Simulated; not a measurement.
# A vibronic line shape

A model of a colour centre with displaced harmonic modes; the modes are chosen for illustration and stand for no material. The left panel shows one vibration and how strongly an electronic transition excites it, the right one the spectrum that follows, at 150 K, 300 K and 400 K. The transition without any vibration lies at 2.133 eV (dashed).

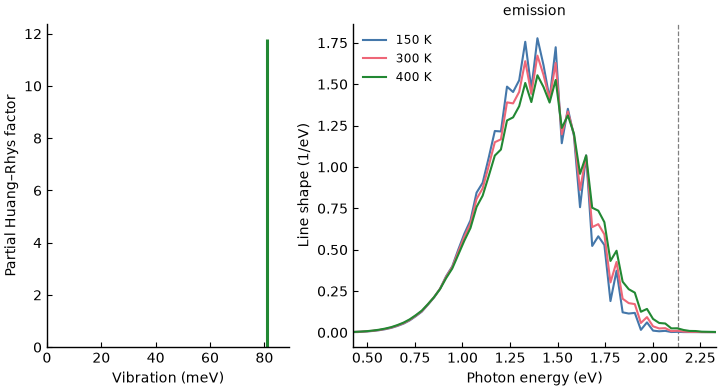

The Huang–Rhys factor is 11.80, the mean number of quanta that the transition leaves behind at low temperature, and the relaxation energy 0.95 eV. At absolute zero the zero-phonon line has a share exp(−11.80) = 7.5 × 10⁻⁶ of the line shape, before the factor of the photon energy that emission and absorption add, so the spectrum is all sideband.

Values given without a source come from calculations.

Measured cost: 0.54 s on 1 thread of Arm Neoverse N1, shared host (sum-sidebands (post-processing)).
